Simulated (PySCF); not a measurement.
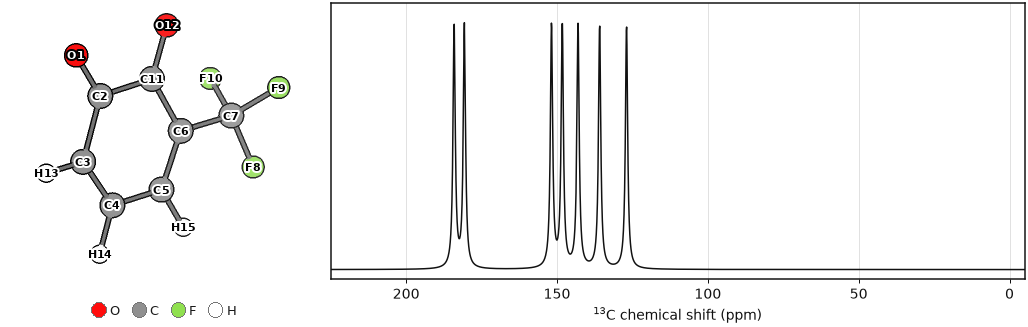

Spectrum and numbered structure of C₇H₃F₃O₂, SMILES O=C1C=CC=C(C(F)(F)F)C1=O. GIAO shifts, PBE0/pcSseg-1 (IEF-PCM acetonitrile) in PySCF 2.14.0, at a PBE0-D3(BJ)/def2-SVP geometry (no frequency check), against TMS for ¹³C computed at the same level. fully decoupled, line heights follow the number of nuclei, widths are arbitrary (no quadrupolar broadening); values of one conformer, averaged over methyl-type rotors and exact or near symmetry.

**Which ¹³C nuclei are the least shielded, and which the most?**

Least shielded: C2 at 184.1 ppm. Most shielded: C7 at 127.0 ppm.

The PBE0/pcSseg-1 NMR shielding run behind this (15 atoms in its input) took 67 s (wall time) on one thread (processor not recorded).
